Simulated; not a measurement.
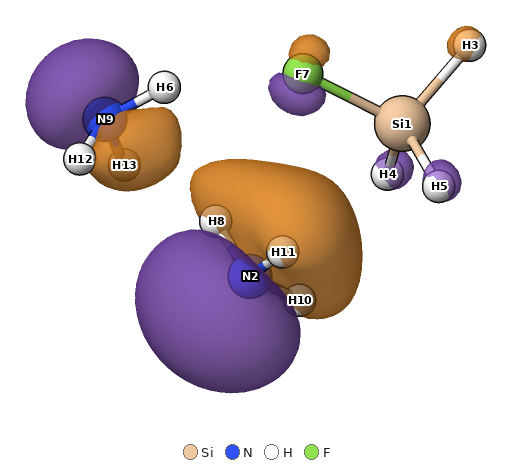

FH3Si···NH3···NH3. The HOMO−1 at ±0.08 Å⁻³ᐟ² (orange and purple are the two phases), seen at a tilt.

Not at a stationary point (largest force 0.7 eV/Å).

The calculation used an electronic-structure code, UKS r2SCAN/def2-SVP.

Input file:

```
crystal:
  periodic: [false, false, false]
  atoms:
    - { symbol: Si, position_ang: [-1.0527, 1.0897, -0.824] }
    - { symbol: "N", position_ang: [-0.5642, -0.9373, -0.4433] }
    - { symbol: H, position_ang: [-0.2426, 1.5441, -1.9423] }
    - { symbol: H, position_ang: [-1.5839, 1.6227, 0.4216] }
    - { symbol: H, position_ang: [-2.3158, 0.7099, -1.5295] }
    - { symbol: H, position_ang: [1.2041, 0.5934, 0.7512] }
    - { symbol: F, position_ang: [0.6666, 1.475, 0.128] }
    - { symbol: H, position_ang: [0.441, -1.0042, 0.4435] }
    - { symbol: "N", position_ang: [1.458, -0.6258, 1.2282] }
    - { symbol: H, position_ang: [-1.3894, -1.4095, -0.1056] }
    - { symbol: H, position_ang: [-0.2824, -1.3623, -1.3139] }
    - { symbol: H, position_ang: [2.362, -0.9822, 0.9687] }
    - { symbol: H, position_ang: [1.2991, -0.7135, 2.2174] }
magnetization:
  spin_polarized: true
basis:
  gaussian: { orbitals: def2-SVP }
hamiltonian:
  xc: r2scan
relax:
  f_tol: 0.15
  max_steps: 25
  restrain:
    - { distance: [0, 6], at: 1.68, k: 30.0 }
    - { distance: [5, 8], at: 1.02, k: 30.0 }
    - { distance: [7, 1], at: 1.02, k: 30.0 }
    - { distance: [0, 1], at: 3.12, k: 30.0 }
    - { distance: [5, 6], at: 2.18, k: 30.0 }
    - { distance: [7, 8], at: 2.32, k: 30.0 }
output:
  orbitals: {}
```

Command:

```sh
dft run input.yaml --threads 4 --pin off --max-ram 5120MiB --backend cpu --events-out ev --progress --plain --runs-dir out
```

The fields are those of the run's last geometry, not of the input's.

Question: Describe this orbital and give its energy.

Answer: Its weight (Hirshfeld) is mainly on N2 (about 70 %) and N9 (about 10 %); largely a lone pair of N2. Its energy is −6.24 eV.

Timing: the r2SCAN/def2-SVP relaxation behind this (13 atoms in its input) took 96 s (wall time) on 4 threads of Arm Neoverse N1, with a peak memory of 0.24 GiB. The host was shared with other jobs. The program was a development build.
